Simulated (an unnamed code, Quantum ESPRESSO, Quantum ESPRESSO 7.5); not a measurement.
**Band edges of In2S2, 1 layer under strain**

Aim: band edges, gap and stiffness of In2S2, 1 layer under biaxial strain.

Calculated with Quantum ESPRESSO 7.5; plane-wave DFT, PBE, GBRV ultrasoft pseudopotentials (geometry by the unnamed code with PAW datasets; geometry under PBE).

### Step 1. The structure

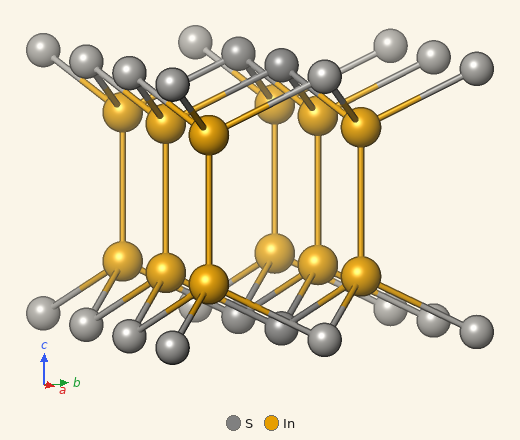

Start, viewed from the side, with the c axis up; sulfur grey, indium orange. 2×1×1 cells are drawn. Some periodic images of atoms are drawn too.

The cell holds 4 atoms: 2 S and 2 In. Its edges and angles: a = 3.900 Å, b = 3.900 Å, c = 20.013 Å, α = 90.0°, β = 90.0°, γ = 120.0°. It derives from In2S2. Vacuum lies along c.

### Step 2. Geometry from the unnamed code

The geometry comes first, from a plane-wave PAW code, so that the later runs on this slab share one structure.

input.yaml reads:

```yaml
crystal:
  lattice:
    - [3.9, 0.0, 0.0]
    - [-1.95, 3.3774990748, 0.0]
    - [0.0, 0.0, 20.0125560982]
  atoms:
    - { symbol: S, position: [0.3333333333, 0.6666666667, 0.3747647209] }
    - { symbol: In, position: [0.0, 0.0, 0.4290445462] }
    - { symbol: In, position: [0.0, 0.0, 0.5709554538] }
    - { symbol: S, position: [0.3333333333, 0.6666666667, 0.6252352791] }
kpoints:
  mp_grid: { grid: [12, 12, 1] }
hamiltonian:
  xc: pbe
scf:
  occupations: { method: fermi_dirac, width: 0.05 }
  convergence: { dr2_threshold: 1.0e-08 }
efield:
  axis: 3
  dipole_correction: true
  ramp_position: 0.97
  ramp_width: 0.04
relax:
  f_tol: 0.01
  cell: { fix: [c, alpha, beta] }
output:
  write_potential: true
  write_density: true
  volumetric_format: npy
```

Run with:

```
$ dft run input.yaml --threads 2 --pin off --max-ram 4096MiB --backend cpu --events-out ev --progress --plain --runs-dir out
```

Numbers of over 12 decimals in the logs are rounded to 6 here.

The log of the run:

```text
Warning: relax.cell: scf.convergence.dr2_threshold = 1e-8 eV is looser than the 4e-10 eV advised for a relaxation that steers and ends on the stress (1e-10 eV for each atom of the cell: 4). What an SCF threshold leaves in a stress goes as its square root, and in the free energy as the threshold itself, and one threshold admits the most on a small cell: [figures from the program's tests cut] Set scf.convergence.dr2_threshold to 4e-10 eV or tighter. The threshold is an SCF's pass mark: one that does not reach it within its budget of iterations ends unconverged, or closes short of it on a stop that the run arms, and scf.convergence.dr2_threshold's page says what that costs each kind of run
Engine: dft, aarch64-unknown-linux-gnu
Pseudopotentials: kind: paw
Pseudopotential: S, paw, valence charge 6, recommended cutoff 420 eV (normal), S.paw
Pseudopotential: In, paw, valence charge 13, recommended cutoff 420 eV (normal), In.paw
Functional definition: PBE
  parameter kappa = 0.804
  parameter beta = 0.066725
  exchange = pbe_x(kappa = kappa, mu = beta*pi^2/3)
  correlation = pbe_c(beta = beta)
Crystal: 4 atoms, lattice volume = 263.610 Å³
Basis set: ecut = 420 eV, 5215 PW (Γ), exchange–correlation on 54×54×270 points (8 copies of the dense FFT grid, shifted against one another)
Bands: 23, of which v1, the nominal top of the filled ones, is band 19 counted from 1 (18 counted from 0)
Symmetry: 6 space group operations
k-points: 19 of 144 (time reversal used)
Non-local potential: S, projectors of the file, l = 0: 2, l = 1: 2, l = 2: 2
Non-local potential: In, projectors of the file, l = 0: 2, l = 1: 2, l = 2: 2, l = 3: 2
PAW form: soft (Blöchl's): semilocal exchange-correlation on the pseudo side does not see the compensation charge
PAW one-centre angular grid: S, 110 points (default); XC on 64 Gauss nodes
PAW one-centre angular grid: In, 590 points (default); XC on 64 Gauss nodes
Initial density: superposition of atomic densities (neutral atoms: chi_scale 0, normalization atom), corrected by the library's trained network
Initial wavefunctions: pseudopotential atomic-orbital guess
Functional: x = pbe(κ = 0.804, μ = 0.219515), c = pbe(β = 0.066725)
SCF iter   1: F=—  HF=-13001.871349 eV  |F-HF|=—  |Δ(HF+E_count)|=         —  Δρ=1.32e-3  dr2=8.82e-3  ethr=1.77e-3  p=0.000 e·Å  D=1.94e-4 V/Å  ΔV_dip=-0.00 eV  dr2_dipole=5.29e-7  V_vac-E_F(+/−)=5.12/5.12 eV  ⟨swp⟩=8.1  Hψ=2539  notcnv=0
efield: sawtooth ramp at fractional position 0.9700 (set: `efield.ramp_position`, or a place that a band, a saddle search or an elastic batch's reference lends), width 0.0400; the density the first Hamiltonian is built on has a dipole p = 0.000 e·Å; the dipole correction subtracts the counter field D = 1.94e-4 V/Å, which shifts the + side's vacuum level by -0.00 eV against the − side's; the planar-averaged density in the ramp window peaks in size at 1.7e-5 e/Å³
preconditioner: auto → Resta (q_TF=auto, 1.976 Å⁻¹)  ε∞=2.1  [insulator: Δε(μ)=1.500 eV  Ē_g=13.478 eV  σ=0.050 eV  W_gap=1.00  n_scr=42 (ndim 8)  ℏωp=14.1 eV  f_vac=0.584  D(μ)=0.00/eV (n_scr^D=0)  ε∞_Penn≈2.1  vacuum switching on, ρ_ref=1.3e-2 e/Å³]
SCF iter   2: F=—  HF=-13001.870450 eV  |F-HF|=—  |Δ(HF+E_count)|=   8.99e-4  Δρ=4.10e-4  dr2=1.21e-3  ethr=2.32e-5  p=-0.000 e·Å  D=-6.86e-5 V/Å  ΔV_dip=0.00 eV  dr2_dipole=9.84e-7  V_vac-E_F(+/−)=5.18/5.17 eV  ⟨swp⟩=2.0  Hψ=823  notcnv=0
SCF iter   3: F=—  HF=-13001.870743 eV  |F-HF|=—  |Δ(HF+E_count)|=   2.93e-4  Δρ=2.43e-4  dr2=2.06e-4  ethr=3.19e-6  p=0.000 e·Å  D=1.83e-4 V/Å  ΔV_dip=-0.00 eV  dr2_dipole=1.59e-6  V_vac-E_F(+/−)=5.22/5.22 eV  ⟨swp⟩=2.9  Hψ=785  notcnv=0
SCF iter   4: F=—  HF=-13001.871097 eV  |F-HF|=—  |Δ(HF+E_count)|=   3.54e-4  Δρ=1.01e-4  dr2=6.48e-5  ethr=5.43e-7  p=-0.001 e·Å  D=-3.97e-4 V/Å  ΔV_dip=0.01 eV  dr2_dipole=1.07e-5  V_vac-E_F(+/−)=5.25/5.24 eV  ⟨swp⟩=2.0  Hψ=544  notcnv=0
SCF iter   5: F=—  HF=-13001.871130 eV  |F-HF|=—  |Δ(HF+E_count)|=   3.35e-5  Δρ=5.57e-5  dr2=5.50e-5  ethr=1.71e-7  p=0.001 e·Å  D=5.72e-4 V/Å  ΔV_dip=-0.01 eV  dr2_dipole=2.11e-5  V_vac-E_F(+/−)=5.25/5.26 eV  ⟨swp⟩=2.4  Hψ=594  notcnv=0
SCF iter   6: F=—  HF=-13001.871126 eV  |F-HF|=—  |Δ(HF+E_count)|=   4.17e-6  Δρ=1.83e-5  dr2=1.46e-6  ethr=1.45e-7  p=0.000 e·Å  D=6.60e-5 V/Å  ΔV_dip=-0.00 eV  dr2_dipole=3.01e-7  V_vac-E_F(+/−)=5.26/5.26 eV  ⟨swp⟩=1.8  Hψ=461  notcnv=0
SCF iter   7: F=—  HF=-13001.871169 eV  |F-HF|=—  |Δ(HF+E_count)|=   4.27e-5  Δρ=3.79e-6  dr2=4.21e-8  ethr=3.85e-9  p=0.000 e·Å  D=4.24e-6 V/Å  ΔV_dip=-0.00 eV  dr2_dipole=2.88e-9  V_vac-E_F(+/−)=5.26/5.26 eV  ⟨swp⟩=2.4  Hψ=689  notcnv=0
SCF iter   8: F=-13001.871169 eV  HF=-13001.871169 eV  |F-HF|=2.31e-9  |Δ(HF+E_count)|=   1.48e-7  Δρ=6.44e-7  dr2=1.23e-9  ethr=2.63e-11  p=0.000 e·Å  D=1.08e-6 V/Å  ΔV_dip=-0.00 eV  dr2_dipole=1.27e-11  V_vac-E_F(+/−)=5.26/5.26 eV  ⟨swp⟩=9.2  Hψ=3220  notcnv=0
SCF 1 converged in 8 iterations: F = -13001.871169 eV  dr2 = 1.23e-9
  greatest PAW one-centre occupation: 0.982 electrons in one spin orbital (limit 2), on the In atom at site 2 (counted from 0), in its partial waves of l = 2
relax step   1: F+E_penalty+E_count = -13001.87116914 eV  Δ(F+E_penalty+E_count) = +0.000e0 eV  max|allowed force component| = 7.238e-1 eV/Å  Δτ_max = 0.0000 Å  P = +1.132 GPa  Ω = 263.610 Å³  fix = [c, alpha, beta]  reactions: c +0.862 GPa  (8 SCF iters, accepted)
Crystal: 4 atoms, lattice volume = 263.970 Å³
Initial density: handed on by an earlier stage of this run
Initial wavefunctions: those handed on with the density
iter 1 solved again at ethr=1.90e-4 eV; its pass at ethr=3.10e-3 eV (dr2=7.20e-2 eV) is discarded
SCF iter   1: F=—  HF=-13001.946711 eV  |F-HF|=—  |Δ(HF+E_count)|=         —  Δρ=2.96e-3  dr2=6.93e-2  ethr=1.90e-4  p=0.000 e·Å  D=1.05e-6 V/Å  ΔV_dip=-0.00 eV  dr2_dipole=1.22e-11  V_vac-E_F(+/−)=5.34/5.34 eV  ⟨swp⟩=1.0  Hψ=2648  notcnv=0
efield: sawtooth ramp at fractional position 0.9700 (set: `efield.ramp_position`, or a place that a band, a saddle search or an elastic batch's reference lends), width 0.0400; the density the first Hamiltonian is built on has a dipole p = 0.000 e·Å; the dipole correction subtracts the counter field D = 1.05e-6 V/Å, which shifts the + side's vacuum level by -0.00 eV against the − side's; the planar-averaged density in the ramp window peaks in size at 1.6e-7 e/Å³
[...]
SCF iter   5: F=—  HF=-13001.943321 eV  |F-HF|=—  |Δ(HF+E_count)|=   3.71e-5  Δρ=8.98e-6  dr2=2.26e-7  ethr=1.86e-8  p=0.000 e·Å  D=1.65e-5 V/Å  ΔV_dip=-0.00 eV  dr2_dipole=2.10e-8  V_vac-E_F(+/−)=5.44/5.44 eV  ⟨swp⟩=2.6  Hψ=753  notcnv=0
SCF iter   6: F=—  HF=-13001.943321 eV  |F-HF|=—  |Δ(HF+E_count)|=   1.74e-7  Δρ=4.92e-6  dr2=5.28e-7  ethr=5.94e-10  p=-0.000 e·Å  D=-5.47e-5 V/Å  ΔV_dip=0.00 eV  dr2_dipole=2.25e-7  V_vac-E_F(+/−)=5.44/5.44 eV  ⟨swp⟩=2.2  Hψ=729  notcnv=0
SCF iter   7: F=—  HF=-13001.943321 eV  |F-HF|=—  |Δ(HF+E_count)|=   6.35e-8  Δρ=1.78e-6  dr2=4.83e-8  ethr=5.94e-10  p=0.000 e·Å  D=1.63e-5 V/Å  ΔV_dip=-0.00 eV  dr2_dipole=1.92e-8  V_vac-E_F(+/−)=5.44/5.44 eV  ⟨swp⟩=2.0  Hψ=512  notcnv=0
SCF iter   8: F=-13001.943321 eV  HF=-13001.943321 eV  |F-HF|=1.38e-9  |Δ(HF+E_count)|=   1.41e-9  Δρ=4.45e-7  dr2=1.63e-9  ethr=2.63e-11  p=0.000 e·Å  D=2.62e-6 V/Å  ΔV_dip=-0.00 eV  dr2_dipole=5.22e-10  V_vac-E_F(+/−)=5.44/5.44 eV  ⟨swp⟩=8.4  Hψ=2974  notcnv=0
SCF 3 converged in 8 iterations: F = -13001.943321 eV  dr2 = 1.63e-9
  greatest PAW one-centre occupation: 0.982 electrons in one spin orbital (limit 2), on the In atom at site 1 (counted from 0), in its partial waves of l = 2
relax step   3: F+E_penalty+E_count = -13001.94332080 eV  Δ(F+E_penalty+E_count) = -1.341e-2 eV  max|allowed force component| = 8.754e-2 eV/Å  Δτ_max = 0.0265 Å  P = -0.045 GPa  Ω = 266.316 Å³  energy of the carried Pulay correction = -2.216e-4 eV  fix = [c, alpha, beta]  reactions: c -0.173 GPa  (8 SCF iters, accepted)
[...]
relax step   4: F+E_penalty+E_count = -13001.94430297 eV  Δ(F+E_penalty+E_count) = -9.822e-4 eV  max|allowed force component| = 9.444e-3 eV/Å  Δτ_max = 0.0150 Å  P = +0.021 GPa  Ω = 266.608 Å³  energy of the carried Pulay correction = -2.453e-4 eV  fix = [c, alpha, beta]  reactions: c +0.036 GPa  (7 SCF iters, accepted)
Initial wavefunctions: pseudopotential atomic-orbital guess (no wavefunctions were taken with the density)
iter 1 solved again at ethr=5.92e-8 eV; its pass at ethr=3.10e-3 eV (dr2=2.25e-5 eV) is discarded
SCF iter   1: F=—  HF=-13001.944497 eV  |F-HF|=—  |Δ(HF+E_count)|=         —  Δρ=1.22e-5  dr2=7.23e-8  ethr=5.92e-8  p=-0.000 e·Å  D=-1.41e-6 V/Å  ΔV_dip=0.00 eV  dr2_dipole=3.89e-11  V_vac-E_F(+/−)=5.44/5.44 eV  ⟨swp⟩=4.2  Hψ=4102  notcnv=0
efield: sawtooth ramp at fractional position 0.9700 (set: `efield.ramp_position`, or a place that a band, a saddle search or an elastic batch's reference lends), width 0.0400; the density the first Hamiltonian is built on has a dipole p = -0.000 e·Å; the dipole correction subtracts the counter field D = -1.41e-6 V/Å, which shifts the + side's vacuum level by +0.00 eV against the − side's; the planar-averaged density in the ramp window peaks in size at 1.8e-7 e/Å³
preconditioner: auto → Resta (q_TF=auto, 1.972 Å⁻¹)  ε∞=2.1  [insulator: Δε(μ)=1.651 eV  Ē_g=13.290 eV  σ=0.050 eV  W_gap=1.00  n_scr=42 (ndim 8)  ℏωp=14.0 eV  f_vac=0.578  D(μ)=0.00/eV (n_scr^D=0)  ε∞_Penn≈2.1  vacuum switching on, ρ_ref=1.3e-2 e/Å³]
SCF iter   2: F=—  HF=-13001.944547 eV  |F-HF|=—  |Δ(HF+E_count)|=   5.03e-5  Δρ=5.69e-6  dr2=1.57e-8  ethr=1.90e-10  p=0.000 e·Å  D=4.07e-7 V/Å  ΔV_dip=-0.00 eV  dr2_dipole=7.65e-11  V_vac-E_F(+/−)=5.44/5.44 eV  ⟨swp⟩=2.4  Hψ=842  notcnv=0
SCF iter   3: F=-13001.944552 eV  HF=-13001.944552 eV  |F-HF|=4.91e-7  |Δ(HF+E_count)|=   4.24e-6  Δρ=1.39e-6  dr2=5.23e-9  ethr=2.63e-11  p=-0.000 e·Å  D=-4.43e-6 V/Å  ΔV_dip=0.00 eV  dr2_dipole=1.10e-9  V_vac-E_F(+/−)=5.44/5.44 eV  ⟨swp⟩=11.9  Hψ=3586  notcnv=0
SCF 5 converged in 3 iterations: F = -13001.944552 eV  dr2 = 5.23e-9
relax step   5: F+E_penalty+E_count = -13001.94455208 eV  Δ(F+E_penalty+E_count) = -2.491e-4 eV  max|allowed force component| = 9.404e-3 eV/Å  Δτ_max = 0.0000 Å  P = +0.020 GPa  Ω = 266.608 Å³  fix = [c, alpha, beta]  reactions: c +0.035 GPa  stress off target by 1.32e-2 GPa on what of the cell is left free  SCF on the basis re-selected at this cell (its energy is not comparable with the rows above)  (3 SCF iters)
basis re-selected at this cell: Δ(F+E_penalty+E_count) = -2.491e-4 eV, ΔP = -0.001 GPa vs the last step (what re-selecting the basis moved, of the pressure what is left beyond the Pulay correction that the steps carried, after the strain that the cell walked since its last selection, with what the two solves' SCF thresholds leave and, on support functions, any second-order correction that the steps lacked; it is no m [...]
WARN: The output density's exchange-correlation potential varies sharply where the density is thin. Do not read a vacuum level from v_tot or v_xc, or from such a field of the output density. On a cell that repeats whose density bears no net charge and no dipole along the vacuum's axis use v_es (v_loc + v_h of the components); under efield.dipole_correction with no amplitude use v_es + v_field, which holds any externa [...]
SCF converged after 3 iterations
Free energy (F): -13001.944552 eV
Harris-Foulkes:  -13001.944552 eV  (|F-HF|=4.91e-7)
Internal energy: -13001.944552 eV  (E = F + TS)
E sigma→0 (E₀):  -13001.944552 eV
Fermi energy:    -0.636327 eV
Dipole field:    D = 0.000034 V/Å  (p = 0.000050 e·Å, saw-weighted, corrected)
Work function:   Φ+ = 5.4379 eV   Φ− = 5.4386 eV
Levels:          The Fermi level and band energies are counted from a zero that moves with the ramp; work functions are not
--- Per-component energies (eV) ---
  E_band       = -413.118077
  E_kinetic    = 696.853270
  E_local      = -17313.281401  (includes V_loc(G=0)·N_el)
  E_nonlocal   = 792.244267
  E_hartree    = 8200.347062
  E_xc         = -622.957427
  E_vxc        = -370.964466  (∫ρ·V_xc dr)
  E_paw        = -9511.778768  (= ΣΔE_a)
  E_vpaw       = -618.666889  (= ΣTr[D̂ρ^β])
  E_aug_tail   = 0.000055  (compensation charges beyond the density's cutoff)
  E_efield     = 0.000000  (sawtooth field / dipole correction)
  E_vefield    = -0.000260  (∫n·V_field dr)
  E_ewald      = 4756.628388
  E_smearing   = -0.000000  (= −TS)
  E_closure    = 0.000000  (closes the sum)
  Σ components = -13001.944552   (vs F -13001.944552, Δ=0.00e0)
--- Forces (eV/Å), atoms counted from 1 ---
  atom   1  S      0.00000000     0.00000000    -0.00940548
  atom   2  In     0.00000000    -0.00000000    -0.00333745
  atom   3  In     0.00000000    -0.00000000     0.00340270
  atom   4  S      0.00000000     0.00000000     0.00933498
  max |Σ_I F_I| component: 5.25e-6 eV/Å
--- Stress (GPa, compression-positive) ---
        0.013216       0.000000       0.000000
       -0.000000       0.013216      -0.000000
        0.000000      -0.000000       0.034749
  P = ⅓ Tr σ = 0.0204 GPa (0.204 kbar)
--- Band table (eV; the first three rows and the last of 19) ---
  k-point 0: bands = [... 15 lower, -2.3813, -2.3205, -2.3205, -1.6285, 0.1068, 1.5412, 3.8894, 3.8894]
  k-point 1: bands = [... 15 lower, -2.6494, -2.4582, -2.3890, -1.5801, 0.4229, 1.8653, 3.4754, 3.9569]
  k-point 2: bands = [... 15 lower, -3.1749, -2.6567, -2.5669, -1.5442, 0.9611, 2.2270, 3.0464, 4.0427]
  k-point 18: bands = [... 15 lower, -4.5078, -3.3325, -2.9330, -2.4411, 1.2056, 1.8463, 2.7071, 3.7715]
--- Relaxed structure (4 steps of the walk, 4 accepted, 1 SCFs on fresh bases) ---
  F+E_penalty+E_count = -13001.94455208 eV   max|allowed force component| = 9.404e-3 eV/Å   (the final SCF, on the basis selected at the relaxed cell)
  cell:  # Å, volume = 266.6084 Å³
    - [3.922115, 0.0, 0]
    - [-1.961057, 3.396651, 0]
    - [0, 0, 20.0125560982]
  atoms:
    - { symbol: S, position: [0.333333, 0.666667, 0.370746] }
    - { symbol: In, position: [0, -3.700743415524895e-17, 0.429438] }
    - { symbol: In, position: [0, -3.700743415524895e-17, 0.570562] }
    - { symbol: S, position: [0.333333, 0.666667, 0.629254] }
```

Elapsed: 26 s, on 2 threads of Arm Neoverse V1, shared host; peak memory 0.48 GiB.

Relaxation path:

| step | energy less that of the first step (eV) | largest force component (eV/Å) | pressure (GPa) | volume (Å³) |
| --- | --- | --- | --- | --- |
| 1 | 0.0000 | 0.7238 | 1.13 | 263.61 |
| 2 | -0.0587 | 0.3957 | -0.19 | 263.97 |
| 3 | -0.0722 | 0.0875 | -0.05 | 266.32 |
| 4 | -0.0731 | 0.0094 | 0.02 | 266.61 |
| 5* | -0.0734 | 0.0094 | 0.02 | 266.61 |

Relaxation steps marked * repeat the geometry before them on a plane-wave basis chosen anew for their cell, so energy and pressure can jump there.

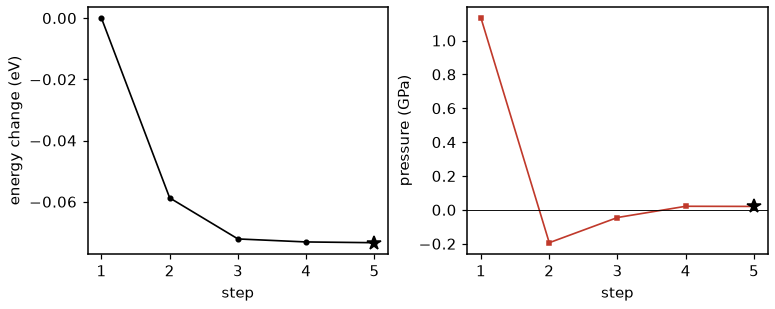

Energy and pressure along the relaxation. Stars mark steps on a basis chosen anew.

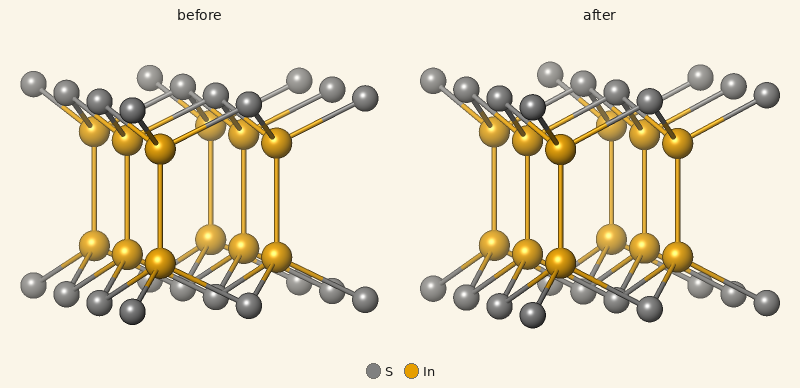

The structure before and after the relaxation, drawn at the same scale.

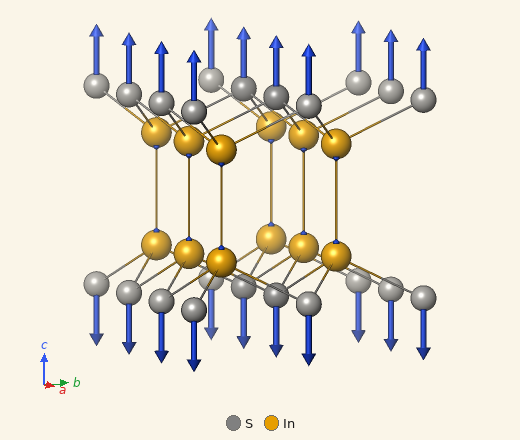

Displacements in the relaxation, exaggerated, measured against the changing cell; the longest in the cell stands for 0.08 Å. 2×1×1 cells are drawn. Some periodic images of atoms are drawn too.

| cell as run | before | after | change |
| --- | --- | --- | --- |
| a (Å) | 3.900 | 3.922 | +0.6 % |
| b (Å) | 3.900 | 3.922 | +0.6 % |

The atoms that moved most (Å, along periodic axes as changes of fractional coordinates times the final cell, across vacuum about the mean position):

| atom | dx | dy | dz | length |
| --- | --- | --- | --- | --- |
| S4 | 0.000 | 0.000 | 0.080 | 0.080 |
| S1 | 0.000 | 0.000 | -0.080 | 0.080 |
| In3 | 0.000 | 0.000 | -0.008 | 0.008 |
| In2 | 0.000 | 0.000 | 0.008 | 0.008 |

The relaxed structure:

```xyz
4
Lattice="3.9221 0.0000 0.0000 -1.9611 3.3967 0.0000 0.0000 0.0000 20.0126" Properties=species:S:1:pos:R:3
S     0.0000    2.2644    7.4196
In    0.0000    0.0000    8.5942
In    0.0000    0.0000   11.4184
S     0.0000    2.2644   12.5930
```

Read from the output:

| Quantity | Value |
| --- | --- |
| free energy | -13001.9446 eV |
| Fermi energy | -0.6363 eV |
| gap by band count | 1.651 eV |
| symmetry operations | 6 |
| dipole along the normal | 5.03e-5 e·Å |
| vacuum level at the upper face over a Fermi level inside the gap | 5.438 eV |
| vacuum level at the lower face over a Fermi level inside the gap | 5.439 eV |

(Continued in part 2 of 2.)

[Logs are printed without paths, hosts, clocks, repeated set-up lines and the standing remarks that a program may print on its own settings, such as how far it seeks lower states.]

[Hosts, paths, dates, database ids (printed as entryN), source tags and the programs' standing remarks are cut or masked in the printed files.]

[Maps of the electrostatic potential energy from the unnamed code leave out the sawtooth potential of an applied field or a dipole correction, so their vacuum need not be flat; planar profiles and work functions include it.]
